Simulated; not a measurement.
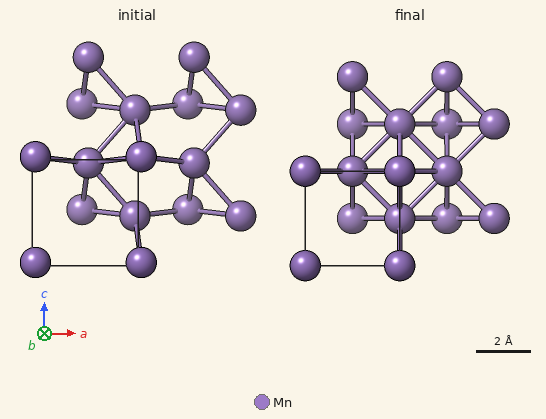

The structure of a crystal of Mn (built on the N_198 type) (coarse preliminary run) before (left) and after (right) a relaxation, at one scale.

A ball-and-stick model of the cell of the calculation, repeated 2 × 1 × 2 with one cell outlined, seen along the b axis.

Case: N type (P2_13, No. 198).

All numbers below come from DFT PBE, scalar-relativistic, plane waves, PAW. Settings: plane-wave cutoff 420 eV; k-point mesh 4 × 4 × 4; occupations gaussian; smearing width 0.1 eV; collinear spin; cell and atoms relaxed; force threshold 0.04 eV/Å; at most 70 steps.

Summarise the run.

Answer. The largest moves relative to the cell, 0.18 Å, are those of Mn atoms. Cell: a = b = c 3.926 → 3.505 Å (−10.7 %). Volume −28.9 %. Among the contacts that change: Mn–Mn 2.957 → 2.478 Å, Mn–Mn 2.626 → 2.478 Å. Bond angles that change, for instance: Mn–Mn–Mn 68.5° → 60.0°, Mn–Mn–Mn 128.2° → 120.0°, Mn–Mn–Mn 96.8° → 90.0°. The space group (tolerance 0.01 Å) goes from P2_13 (No. 198) to Fm-3m (No. 225). The energy falls by 684 meV per atom in 5 accepted moves (6 points after the start). The largest force component goes from 0.6 to 0.00018 eV/Å. Pressure: −13.80 GPa at the start and 0.00 GPa at the end. At 1 point the geometry stayed and the basis and grid were re-selected for the new cell (energy shift of 1.2 meV per atom at most each time). The program noted that the starting moments weren't kept. The run may lie on a higher electronic state than the lowest, so the end point isn't shown to be the ground-state structure.

Limits of the set-up: the k-point mesh is coarse for a cell with partly filled bands.

Run time: the PBE cell relaxation behind this (4 atoms in its input) took 84 s (wall time) on one thread (processor not recorded). The program was a development build.
